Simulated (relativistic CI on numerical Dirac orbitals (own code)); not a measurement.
```
atom Fe  Z=26  charge=4  electrons=22
nucleus A=56  rms_radius_fm=3.7377
hamiltonian dirac-coulomb  breit=on  qed=on  c_scale=1
orbitals kli  potential=per-configuration
slater_scale 0.9
correlation none
mixing on
configurations
  [Ar] 3d4
  [He] 2s2 2p5 3s2 3p6 3d5
end
absorption L2,3 T=300 lorentz=0.6 gauss=0.3
crystal_field D4h 10Dq=36100 Ds=-580 Dt=1060
```

Multiplet model: relativistic Dirac–Coulomb–Breit theory, one configuration a step, Slater integrals scaled by 0.9, 300 K, Voigt broadening (Lorentzian 0.6 eV, Gaussian 0.3 eV full widths), computed with a radial Dirac CI code. Dichroism is for the ground state at zero temperature, magnetised by an exchange field of 10 meV on Sz (linear: z less the mean of x and y).

The L₂,₃ X-ray absorption spectrum that results, with the strongest transitions as sticks:

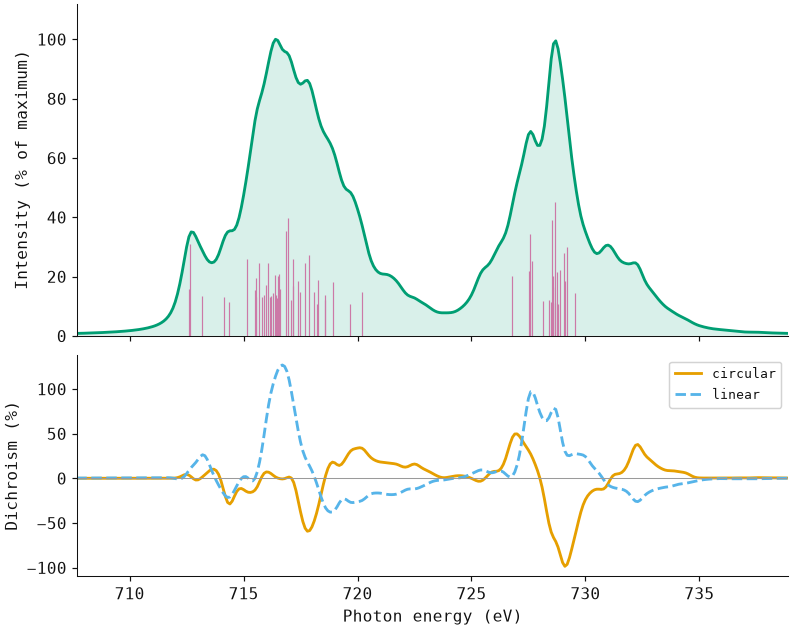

The main maxima lie at 712.7 eV (35), 716.4 eV (100), 717.8 eV (86), 727.6 eV (69), 728.7 eV (99) and 731.0 eV (31), heights in % of the largest; the centroid is at 721.9 eV. The lower edge holds 0.59 of the intensity (branching ratio, edges parted at 724 eV, split at the minimum of the curve and uncertain by about 0.02), and the core spin-orbit splitting of the orbitals is 12.9 eV. The ground state has S = 1.01. The circular dichroism (Δm = −1 less Δm = +1) is largest at 729.1 eV, −99 % of the isotropic maximum; its integrals over the lower and upper edge are 0.008 and −0.008 of the sum over the three polarisations. The magnetised ground state has ⟨Lz⟩ = 0.00 and ⟨Sz⟩ = −1.00.

Limits of the model: free-ion energies, so absolute edge positions are off by a few eV from solids.
